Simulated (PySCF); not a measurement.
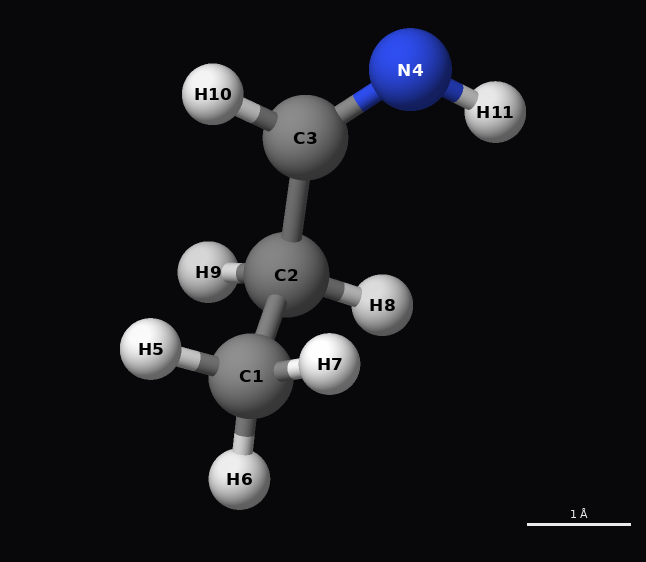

Numbered structure. Geometry: a frame of a GFN2-xTB molecular-dynamics simulation, not a minimum.

Describe the coordination of atom 3.

C3 has 3 neighbours (C2 at 1.50, N4 at 1.23, H10 at 1.12 Å); the arrangement is trigonal planar.

Describe the coordination of atom 4.

N4 has 2 neighbours (C3 at 1.23, H11 at 1.04 Å); the arrangement is bent.

What is the geometry at C2?

C2 has 4 neighbours (C1 at 1.50, C3 at 1.50, H8 at 1.07, H9 at 1.08 Å); the arrangement is tetrahedral.

What is the geometry at C1?

C1 has 4 neighbours (C2 at 1.50, H5 at 1.12, H6 at 1.07, H7 at 1.07 Å); the arrangement is tetrahedral.

What is the dihedral angle C1–C2–C3–N4?

112° in size, that is anticlinal.

Cost: the PBE0/pcSseg-1 NMR shielding run behind this (11 atoms in its input) took 4.8 s of wall time on one thread of Arm Neoverse V2, with a peak memory of 0.5 GiB. The host was shared, so the time is rough.
